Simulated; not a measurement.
# Run report: BH$_{4}$SF, molecular dynamics (part 1 of 3)

BH$_{4}$SF, computed with RKS PBE-D4/def2-SVP.

It belongs to a series of runs on one base structure; here: dynamics from the highest image of the converged band. Figures and captions count atoms from 1; the log counts them from 0 in places.

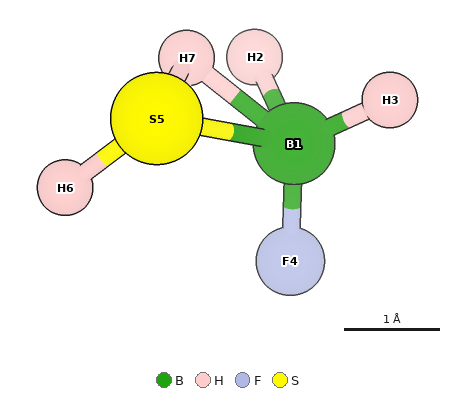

**Figure 1.** The starting structure (ball-and-stick view, seen at a tilt; atoms are numbered from 1 in the order of the input).

**The input**
```yaml
crystal:
  periodic: [false, false, false]
  atoms:
    - { symbol: B, position_ang: [-0.030594, -0.23077, 0.061154] }
    - { symbol: H, position_ang: [-0.231864, 0.072445, 1.336408] }
    - { symbol: H, position_ang: [1.010532, 0.31706, -0.249474] }
    - { symbol: F, position_ang: [-1.176162, -0.075055, -0.648007] }
    - { symbol: S, position_ang: [0.507148, -2.221408, 0.281915] }
    - { symbol: H, position_ang: [-0.768251, -2.686618, 0.420622] }
    - { symbol: H, position_ang: [0.040593, -1.012855, 1.275682] }
basis:
  gaussian: { orbitals: def2-SVP }
hamiltonian:
  xc: pbe
  dispersion: d4
md:
  timestep: 0.5
  n_steps: 200
  ensemble: nve
  temperature: 300.0
  initial_velocities: maxwell_boltzmann
  seed: 8358
```

Run on 1 thread of Arm Neoverse V1, 24 GiB of memory available, shared host.

Run as:
```bash
dft run input.yaml --threads 1 --pin off --max-ram 2048MiB --backend cpu --events-out ev --progress --plain --runs-dir out
```

**What the program printed**
```
Engine: dft, aarch64-unknown-linux-gnu
Functional definition: PBE
  parameter kappa = 0.804
  parameter beta = 0.06672455060314922
  exchange = pbe_x(kappa = kappa, mu = beta*pi^2/3)
  correlation = pbe_c(beta = beta)
739 factors; their error is unknown
mean field evaluation 1: about -14277.0764 eV, gradient 3.0e1 eV
mean field evaluation 2: about -14273.2762 eV, gradient 5.4e1 eV
mean field evaluation 4: about -14279.3221 eV, gradient 2.4e0 eV
mean field evaluation 8: about -14279.2984 eV, gradient 1.2e-1 eV
mean field evaluation 16: about -14279.2984 eV, gradient 1.4e-5 eV
mean field -14279.29839525 eV, -524.7545371693 hartree, gradient 1.4e-5 eV, S^2 0.000000; 0 other end points of the search recorded, 0 dependent functions left out
the calculation of the forces begins
reference -14279.29842265 eV, -524.7545381762 hartree; 17, 17 occupied and 49, 49 virtual orbitals, 739 factors
md step     0: t =     0.00 fs  T =   300.0 K  F+E_penalty+E_count = -14279.39611640 eV  E_kin = 0.193890 eV  conserved = -14279.20222640 eV  (25 SCF iters)
these checks for a lower state are left out or cut short: starts, cluster_reference, orbital_swaps, neighbouring_geometries, increment
739 factors; their error is unknown
mean field -14279.29379837 eV, -524.7543682373 hartree, gradient 1.1e-5 eV, S^2 0.000000; 0 other end points of the search recorded, 0 dependent functions left out
the calculation of the forces begins
reference -14279.29382577 eV, -524.7543692441 hartree; 17, 17 occupied and 49, 49 virtual orbitals, 739 factors
md step     1: t =     0.50 fs  T =   293.3 K  F+E_penalty+E_count = -14279.39172173 eV  E_kin = 0.189562 eV  conserved = -14279.20216001 eV  (29 SCF iters, 3 dispersion substeps)
[... from here on the SCF iterations and repeated set-up lines of each step are left out, up to the last step ...]
md step     2: t =     1.00 fs  T =   274.6 K  F+E_penalty+E_count = -14279.37947872 eV  E_kin = 0.177465 eV  conserved = -14279.20201341 eV  (30 SCF iters, 3 dispersion substeps)
md step     3: t =     1.50 fs  T =   247.3 K  F+E_penalty+E_count = -14279.36161395 eV  E_kin = 0.159801 eV  conserved = -14279.20181343 eV  (30 SCF iters, 3 dispersion substeps)
md step     4: t =     2.00 fs  T =   215.8 K  F+E_penalty+E_count = -14279.34106974 eV  E_kin = 0.139473 eV  conserved = -14279.20159711 eV  (30 SCF iters, 3 dispersion substeps)
md step     5: t =     2.50 fs  T =   185.2 K  F+E_penalty+E_count = -14279.32112488 eV  E_kin = 0.119714 eV  conserved = -14279.20141136 eV  (31 SCF iters, 3 dispersion substeps)
md step     6: t =     3.00 fs  T =   160.0 K  F+E_penalty+E_count = -14279.30470697 eV  E_kin = 0.103409 eV  conserved = -14279.20129771 eV  (30 SCF iters, 3 dispersion substeps)
md step     7: t =     3.50 fs  T =   142.9 K  F+E_penalty+E_count = -14279.29363896 eV  E_kin = 0.092364 eV  conserved = -14279.20127536 eV  (30 SCF iters, 3 dispersion substeps)
md step     8: t =     4.00 fs  T =   134.6 K  F+E_penalty+E_count = -14279.28830141 eV  E_kin = 0.086965 eV  conserved = -14279.20133622 eV  (30 SCF iters, 3 dispersion substeps)
md step     9: t =     4.50 fs  T =   133.5 K  F+E_penalty+E_count = -14279.28775610 eV  E_kin = 0.086306 eV  conserved = -14279.20145023 eV  (30 SCF iters, 3 dispersion substeps)
md step    10: t =     5.00 fs  T =   137.1 K  F+E_penalty+E_count = -14279.29021191 eV  E_kin = 0.088634 eV  conserved = -14279.20157787 eV  (30 SCF iters, 3 dispersion substeps)
md step    11: t =     5.50 fs  T =   142.3 K  F+E_penalty+E_count = -14279.29364045 eV  E_kin = 0.091957 eV  conserved = -14279.20168350 eV  (30 SCF iters, 3 dispersion substeps)
md step    12: t =     6.00 fs  T =   146.4 K  F+E_penalty+E_count = -14279.29633971 eV  E_kin = 0.094596 eV  conserved = -14279.20174383 eV  (29 SCF iters, 3 dispersion substeps)
md step    13: t =     6.50 fs  T =   147.9 K  F+E_penalty+E_count = -14279.29731293 eV  E_kin = 0.095563 eV  conserved = -14279.20174990 eV  (29 SCF iters, 3 dispersion substeps)
md step    14: t =     7.00 fs  T =   146.6 K  F+E_penalty+E_count = -14279.29642384 eV  E_kin = 0.094718 eV  conserved = -14279.20170553 eV  (29 SCF iters, 3 dispersion substeps)
md step    15: t =     7.50 fs  T =   143.5 K  F+E_penalty+E_count = -14279.29435021 eV  E_kin = 0.092727 eV  conserved = -14279.20162352 eV  (29 SCF iters, 3 dispersion substeps)
md step    16: t =     8.00 fs  T =   140.6 K  F+E_penalty+E_count = -14279.29238260 eV  E_kin = 0.090858 eV  conserved = -14279.20152430 eV  (26 SCF iters, 3 dispersion substeps)
md step    17: t =     8.50 fs  T =   140.3 K  F+E_penalty+E_count = -14279.29210465 eV  E_kin = 0.090672 eV  conserved = -14279.20143245 eV  (29 SCF iters, 3 dispersion substeps)
md step    18: t =     9.00 fs  T =   144.9 K  F+E_penalty+E_count = -14279.29500125 eV  E_kin = 0.093628 eV  conserved = -14279.20137319 eV  (29 SCF iters, 3 dispersion substeps)
md step    19: t =     9.50 fs  T =   155.8 K  F+E_penalty+E_count = -14279.30205734 eV  E_kin = 0.100690 eV  conserved = -14279.20136754 eV  (29 SCF iters, 3 dispersion substeps)
md step    20: t =    10.00 fs  T =   173.3 K  F+E_penalty+E_count = -14279.31343480 eV  E_kin = 0.112010 eV  conserved = -14279.20142528 eV  (29 SCF iters, 3 dispersion substeps)
md step    21: t =    10.50 fs  T =   196.2 K  F+E_penalty+E_count = -14279.32832514 eV  E_kin = 0.126785 eV  conserved = -14279.20154037 eV  (29 SCF iters, 3 dispersion substeps)
md step    22: t =    11.00 fs  T =   221.8 K  F+E_penalty+E_count = -14279.34504197 eV  E_kin = 0.143350 eV  conserved = -14279.20169228 eV  (29 SCF iters, 3 dispersion substeps)
md step    23: t =    11.50 fs  T =   246.8 K  F+E_penalty+E_count = -14279.36134654 eV  E_kin = 0.159497 eV  conserved = -14279.20184912 eV  (30 SCF iters, 3 dispersion substeps)
md step    24: t =    12.00 fs  T =   267.6 K  F+E_penalty+E_count = -14279.37494015 eV  E_kin = 0.172964 eV  conserved = -14279.20197632 eV  (29 SCF iters, 3 dispersion substeps)
md step    25: t =    12.50 fs  T =   281.5 K  F+E_penalty+E_count = -14279.38400385 eV  E_kin = 0.181960 eV  conserved = -14279.20204359 eV  (29 SCF iters, 3 dispersion substeps)
md step    26: t =    13.00 fs  T =   287.2 K  F+E_penalty+E_count = -14279.38766424 eV  E_kin = 0.185632 eV  conserved = -14279.20203203 eV  (29 SCF iters, 3 dispersion substeps)
md step    27: t =    13.50 fs  T =   285.2 K  F+E_penalty+E_count = -14279.38627517 eV  E_kin = 0.184336 eV  conserved = -14279.20193961 eV  (29 SCF iters, 3 dispersion substeps)
md step    28: t =    14.00 fs  T =   278.0 K  F+E_penalty+E_count = -14279.38143463 eV  E_kin = 0.179650 eV  conserved = -14279.20178418 eV  (29 SCF iters, 3 dispersion substeps)
md step    29: t =    14.50 fs  T =   269.4 K  F+E_penalty+E_count = -14279.37569900 eV  E_kin = 0.174098 eV  conserved = -14279.20160065 eV  (28 SCF iters, 3 dispersion substeps)
md step    30: t =    15.00 fs  T =   264.0 K  F+E_penalty+E_count = -14279.37202995 eV  E_kin = 0.170596 eV  conserved = -14279.20143426 eV  (28 SCF iters, 3 dispersion substeps)
md step    31: t =    15.50 fs  T =   265.8 K  F+E_penalty+E_count = -14279.37309164 eV  E_kin = 0.171764 eV  conserved = -14279.20132793 eV  (28 SCF iters, 3 dispersion substeps)
md step    32: t =    16.00 fs  T =   277.4 K  F+E_penalty+E_count = -14279.38059143 eV  E_kin = 0.179283 eV  conserved = -14279.20130862 eV  (28 SCF iters, 3 dispersion substeps)
md step    33: t =    16.50 fs  T =   299.4 K  F+E_penalty+E_count = -14279.39486494 eV  E_kin = 0.193485 eV  conserved = -14279.20137986 eV  (28 SCF iters, 3 dispersion substeps)
md step    34: t =    17.00 fs  T =   330.0 K  F+E_penalty+E_count = -14279.41482287 eV  E_kin = 0.213300 eV  conserved = -14279.20152247 eV  (29 SCF iters, 3 dispersion substeps)
md step    35: t =    17.50 fs  T =   366.0 K  F+E_penalty+E_count = -14279.43824595 eV  E_kin = 0.236543 eV  conserved = -14279.20170321 eV  (25 SCF iters, 3 dispersion substeps)
md step    36: t =    18.00 fs  T =   402.9 K  F+E_penalty+E_count = -14279.46230101 eV  E_kin = 0.260416 eV  conserved = -14279.20188546 eV  (29 SCF iters, 3 dispersion substeps)
md step    37: t =    18.50 fs  T =   436.5 K  F+E_penalty+E_count = -14279.48411794 eV  E_kin = 0.282081 eV  conserved = -14279.20203664 eV  (29 SCF iters, 3 dispersion substeps)
md step    38: t =    19.00 fs  T =   462.9 K  F+E_penalty+E_count = -14279.50130898 eV  E_kin = 0.299177 eV  conserved = -14279.20213231 eV  (29 SCF iters, 3 dispersion substeps)
md step    39: t =    19.50 fs  T =   480.0 K  F+E_penalty+E_count = -14279.51236838 eV  E_kin = 0.310212 eV  conserved = -14279.20215614 eV  (29 SCF iters, 3 dispersion substeps)
md step    40: t =    20.00 fs  T =   487.1 K  F+E_penalty+E_count = -14279.51693095 eV  E_kin = 0.314829 eV  conserved = -14279.20210238 eV  (29 SCF iters, 3 dispersion substeps)
md step    41: t =    20.50 fs  T =   485.7 K  F+E_penalty+E_count = -14279.51585964 eV  E_kin = 0.313881 eV  conserved = -14279.20197826 eV  (28 SCF iters, 3 dispersion substeps)
md step    42: t =    21.00 fs  T =   478.6 K  F+E_penalty+E_count = -14279.51112987 eV  E_kin = 0.309326 eV  conserved = -14279.20180402 eV  (27 SCF iters, 3 dispersion substeps)
md step    43: t =    21.50 fs  T =   470.2 K  F+E_penalty+E_count = -14279.50550032 eV  E_kin = 0.303888 eV  conserved = -14279.20161189 eV  (27 SCF iters, 3 dispersion substeps)
md step    44: t =    22.00 fs  T =   465.1 K  F+E_penalty+E_count = -14279.50200309 eV  E_kin = 0.300563 eV  conserved = -14279.20143969 eV  (27 SCF iters, 3 dispersion substeps)
md step    45: t =    22.50 fs  T =   467.3 K  F+E_penalty+E_count = -14279.50335064 eV  E_kin = 0.302028 eV  conserved = -14279.20132233 eV  (27 SCF iters, 3 dispersion substeps)
md step    46: t =    23.00 fs  T =   479.8 K  F+E_penalty+E_count = -14279.51139190 eV  E_kin = 0.310109 eV  conserved = -14279.20128329 eV  (27 SCF iters, 3 dispersion substeps)
md step    47: t =    23.50 fs  T =   503.5 K  F+E_penalty+E_count = -14279.52674443 eV  E_kin = 0.325414 eV  conserved = -14279.20133015 eV  (27 SCF iters, 3 dispersion substeps)
md step    48: t =    24.00 fs  T =   537.2 K  F+E_penalty+E_count = -14279.54867502 eV  E_kin = 0.347220 eV  conserved = -14279.20145465 eV  (27 SCF iters, 3 dispersion substeps)
md step    49: t =    24.50 fs  T =   578.1 K  F+E_penalty+E_count = -14279.57523242 eV  E_kin = 0.373597 eV  conserved = -14279.20163535 eV  (26 SCF iters, 3 dispersion substeps)
md step    50: t =    25.00 fs  T =   621.6 K  F+E_penalty+E_count = -14279.60358775 eV  E_kin = 0.401746 eV  conserved = -14279.20184217 eV  (26 SCF iters, 3 dispersion substeps)
md step    51: t =    25.50 fs  T =   663.0 K  F+E_penalty+E_count = -14279.63052028 eV  E_kin = 0.428482 eV  conserved = -14279.20203841 eV  (27 SCF iters, 3 dispersion substeps)
md step    52: t =    26.00 fs  T =   697.5 K  F+E_penalty+E_count = -14279.65300020 eV  E_kin = 0.450816 eV  conserved = -14279.20218430 eV  (26 SCF iters, 3 dispersion substeps)
md step    53: t =    26.50 fs  T =   721.9 K  F+E_penalty+E_count = -14279.66880796 eV  E_kin = 0.466565 eV  conserved = -14279.20224320 eV  (26 SCF iters, 3 dispersion substeps)
md step    54: t =    27.00 fs  T =   734.8 K  F+E_penalty+E_count = -14279.67708851 eV  E_kin = 0.474895 eV  conserved = -14279.20219311 eV  (25 SCF iters, 3 dispersion substeps)
md step    55: t =    27.50 fs  T =   737.5 K  F+E_penalty+E_count = -14279.67866887 eV  E_kin = 0.476629 eV  conserved = -14279.20203997 eV  (26 SCF iters, 3 dispersion substeps)
md step    56: t =    28.00 fs  T =   733.6 K  F+E_penalty+E_count = -14279.67594316 eV  E_kin = 0.474117 eV  conserved = -14279.20182580 eV  (26 SCF iters, 3 dispersion substeps)
md step    57: t =    28.50 fs  T =   728.2 K  F+E_penalty+E_count = -14279.67222484 eV  E_kin = 0.470605 eV  conserved = -14279.20162019 eV  (25 SCF iters, 3 dispersion substeps)
md step    58: t =    29.00 fs  T =   726.0 K  F+E_penalty+E_count = -14279.67070765 eV  E_kin = 0.469215 eV  conserved = -14279.20149225 eV  (26 SCF iters, 3 dispersion substeps)
md step    59: t =    29.50 fs  T =   730.2 K  F+E_penalty+E_count = -14279.67343965 eV  E_kin = 0.471961 eV  conserved = -14279.20147909 eV  (26 SCF iters, 3 dispersion substeps)
md step    60: t =    30.00 fs  T =   741.5 K  F+E_penalty+E_count = -14279.68077401 eV  E_kin = 0.479205 eV  conserved = -14279.20156947 eV  (26 SCF iters, 3 dispersion substeps)
md step    61: t =    30.50 fs  T =   757.9 K  F+E_penalty+E_count = -14279.69152105 eV  E_kin = 0.489805 eV  conserved = -14279.20171651 eV  (26 SCF iters, 3 dispersion substeps)
md step    62: t =    31.00 fs  T =   776.3 K  F+E_penalty+E_count = -14279.70362106 eV  E_kin = 0.501753 eV  conserved = -14279.20186820 eV  (26 SCF iters, 3 dispersion substeps)
md step    63: t =    31.50 fs  T =   793.6 K  F+E_penalty+E_count = -14279.71490984 eV  E_kin = 0.512919 eV  conserved = -14279.20199103 eV  (26 SCF iters, 3 dispersion substeps)
md step    64: t =    32.00 fs  T =   807.0 K  F+E_penalty+E_count = -14279.72363572 eV  E_kin = 0.521564 eV  conserved = -14279.20207193 eV  (26 SCF iters, 3 dispersion substeps)
md step    65: t =    32.50 fs  T =   814.8 K  F+E_penalty+E_count = -14279.72867994 eV  E_kin = 0.526573 eV  conserved = -14279.20210700 eV  (26 SCF iters, 3 dispersion substeps)
md step    66: t =    33.00 fs  T =   816.3 K  F+E_penalty+E_count = -14279.72963492 eV  E_kin = 0.527544 eV  conserved = -14279.20209136 eV  (26 SCF iters, 3 dispersion substeps)
md step    67: t =    33.50 fs  T =   812.1 K  F+E_penalty+E_count = -14279.72687803 eV  E_kin = 0.524857 eV  conserved = -14279.20202093 eV  (26 SCF iters, 3 dispersion substeps)
md step    68: t =    34.00 fs  T =   804.1 K  F+E_penalty+E_count = -14279.72161871 eV  E_kin = 0.519717 eV  conserved = -14279.20190141 eV  (26 SCF iters, 3 dispersion substeps)
md step    69: t =    34.50 fs  T =   795.4 K  F+E_penalty+E_count = -14279.71579336 eV  E_kin = 0.514039 eV  conserved = -14279.20175421 eV  (26 SCF iters, 3 dispersion substeps)
md step    70: t =    35.00 fs  T =   789.3 K  F+E_penalty+E_count = -14279.71172778 eV  E_kin = 0.510115 eV  conserved = -14279.20161271 eV  (26 SCF iters, 3 dispersion substeps)
md step    71: t =    35.50 fs  T =   789.3 K  F+E_penalty+E_count = -14279.71162350 eV  E_kin = 0.510113 eV  conserved = -14279.20151098 eV  (26 SCF iters, 3 dispersion substeps)
md step    72: t =    36.00 fs  T =   797.7 K  F+E_penalty+E_count = -14279.71703144 eV  E_kin = 0.515558 eV  conserved = -14279.20147305 eV  (26 SCF iters, 3 dispersion substeps)
md step    73: t =    36.50 fs  T =   815.4 K  F+E_penalty+E_count = -14279.72847901 eV  E_kin = 0.526973 eV  conserved = -14279.20150645 eV  (26 SCF iters, 3 dispersion substeps)
md step    74: t =    37.00 fs  T =   841.3 K  F+E_penalty+E_count = -14279.74534433 eV  E_kin = 0.543741 eV  conserved = -14279.20160362 eV  (25 SCF iters, 3 dispersion substeps)
md step    75: t =    37.50 fs  T =   873.0 K  F+E_penalty+E_count = -14279.76597103 eV  E_kin = 0.564225 eV  conserved = -14279.20174583 eV  (26 SCF iters, 3 dispersion substeps)
md step    76: t =    38.00 fs  T =   906.8 K  F+E_penalty+E_count = -14279.78796429 eV  E_kin = 0.586057 eV  conserved = -14279.20190726 eV  (26 SCF iters, 3 dispersion substeps)
md step    77: t =    38.50 fs  T =   938.5 K  F+E_penalty+E_count = -14279.80860167 eV  E_kin = 0.606544 eV  conserved = -14279.20205803 eV  (26 SCF iters, 3 dispersion substeps)
md step    78: t =    39.00 fs  T =   964.2 K  F+E_penalty+E_count = -14279.82530923 eV  E_kin = 0.623142 eV  conserved = -14279.20216701 eV  (26 SCF iters, 3 dispersion substeps)
md step    79: t =    39.50 fs  T =   980.9 K  F+E_penalty+E_count = -14279.83615611 eV  E_kin = 0.633950 eV  conserved = -14279.20220614 eV  (26 SCF iters, 3 dispersion substeps)
md step    80: t =    40.00 fs  T =   987.4 K  F+E_penalty+E_count = -14279.84028749 eV  E_kin = 0.638127 eV  conserved = -14279.20216042 eV  (26 SCF iters, 3 dispersion substeps)
md step    81: t =    40.50 fs  T =   984.2 K  F+E_penalty+E_count = -14279.83815485 eV  E_kin = 0.636117 eV  conserved = -14279.20203815 eV  (26 SCF iters, 3 dispersion substeps)
md step    82: t =    41.00 fs  T =   974.0 K  F+E_penalty+E_count = -14279.83138853 eV  E_kin = 0.629512 eV  conserved = -14279.20187666 eV  (26 SCF iters, 3 dispersion substeps)
md step    83: t =    41.50 fs  T =   960.1 K  F+E_penalty+E_count = -14279.82224118 eV  E_kin = 0.620506 eV  conserved = -14279.20173511 eV  (26 SCF iters, 3 dispersion substeps)
md step    84: t =    42.00 fs  T =   945.5 K  F+E_penalty+E_count = -14279.81273063 eV  E_kin = 0.611063 eV  conserved = -14279.20166800 eV  (26 SCF iters, 3 dispersion substeps)
md step    85: t =    42.50 fs  T =   931.7 K  F+E_penalty+E_count = -14279.80384791 eV  E_kin = 0.602150 eV  conserved = -14279.20169746 eV  (26 SCF iters, 3 dispersion substeps)
md step    86: t =    43.00 fs  T =   918.2 K  F+E_penalty+E_count = -14279.79524115 eV  E_kin = 0.593442 eV  conserved = -14279.20179894 eV  (26 SCF iters, 3 dispersion substeps)
md step    87: t =    43.50 fs  T =   903.1 K  F+E_penalty+E_count = -14279.78556755 eV  E_kin = 0.583652 eV  conserved = -14279.20191565 eV  (26 SCF iters, 3 dispersion substeps)
md step    88: t =    44.00 fs  T =   884.0 K  F+E_penalty+E_count = -14279.77330691 eV  E_kin = 0.571315 eV  conserved = -14279.20199163 eV  (26 SCF iters, 3 dispersion substeps)
md step    89: t =    44.50 fs  T =   859.6 K  F+E_penalty+E_count = -14279.75756193 eV  E_kin = 0.555561 eV  conserved = -14279.20200093 eV  (26 SCF iters, 3 dispersion substeps)
md step    90: t =    45.00 fs  T =   830.1 K  F+E_penalty+E_count = -14279.73843008 eV  E_kin = 0.536477 eV  conserved = -14279.20195300 eV  (26 SCF iters, 3 dispersion substeps)
md step    91: t =    45.50 fs  T =   796.8 K  F+E_penalty+E_count = -14279.71686134 eV  E_kin = 0.514985 eV  conserved = -14279.20187621 eV  (26 SCF iters, 3 dispersion substeps)
md step    92: t =    46.00 fs  T =   761.9 K  F+E_penalty+E_count = -14279.69423547 eV  E_kin = 0.492440 eV  conserved = -14279.20179557 eV  (26 SCF iters, 3 dispersion substeps)
md step    93: t =    46.50 fs  T =   727.6 K  F+E_penalty+E_count = -14279.67197857 eV  E_kin = 0.470257 eV  conserved = -14279.20172114 eV  (26 SCF iters, 3 dispersion substeps)
md step    94: t =    47.00 fs  T =   695.9 K  F+E_penalty+E_count = -14279.65138541 eV  E_kin = 0.449732 eV  conserved = -14279.20165340 eV  (25 SCF iters, 3 dispersion substeps)
md step    95: t =    47.50 fs  T =   668.4 K  F+E_penalty+E_count = -14279.63359433 eV  E_kin = 0.432002 eV  conserved = -14279.20159211 eV  (26 SCF iters, 3 dispersion substeps)
md step    96: t =    48.00 fs  T =   646.8 K  F+E_penalty+E_count = -14279.61957687 eV  E_kin = 0.418034 eV  conserved = -14279.20154315 eV  (26 SCF iters, 3 dispersion substeps)
md step    97: t =    48.50 fs  T =   632.1 K  F+E_penalty+E_count = -14279.61005376 eV  E_kin = 0.408538 eV  conserved = -14279.20151605 eV  (26 SCF iters, 3 dispersion substeps)
md step    98: t =    49.00 fs  T =   624.9 K  F+E_penalty+E_count = -14279.60536115 eV  E_kin = 0.403842 eV  conserved = -14279.20151879 eV  (26 SCF iters, 3 dispersion substeps)
md step    99: t =    49.50 fs  T =   624.8 K  F+E_penalty+E_count = -14279.60533987 eV  E_kin = 0.403786 eV  conserved = -14279.20155404 eV  (26 SCF iters, 3 dispersion substeps)
md step   100: t =    50.00 fs  T =   630.8 K  F+E_penalty+E_count = -14279.60930141 eV  E_kin = 0.407682 eV  conserved = -14279.20161901 eV  (26 SCF iters, 3 dispersion substeps)
md step   101: t =    50.50 fs  T =   641.1 K  F+E_penalty+E_count = -14279.61607969 eV  E_kin = 0.414373 eV  conserved = -14279.20170665 eV  (26 SCF iters, 3 dispersion substeps)
md step   102: t =    51.00 fs  T =   653.5 K  F+E_penalty+E_count = -14279.62415841 eV  E_kin = 0.422354 eV  conserved = -14279.20180482 eV  (26 SCF iters, 3 dispersion substeps)
```

Time and hardware: the PBE-D4/def2-SVP dynamics run behind this (7 atoms in its input) needed 4.2 min on one thread of Arm Neoverse V1. The machine was shared with other jobs. The program was a development build.
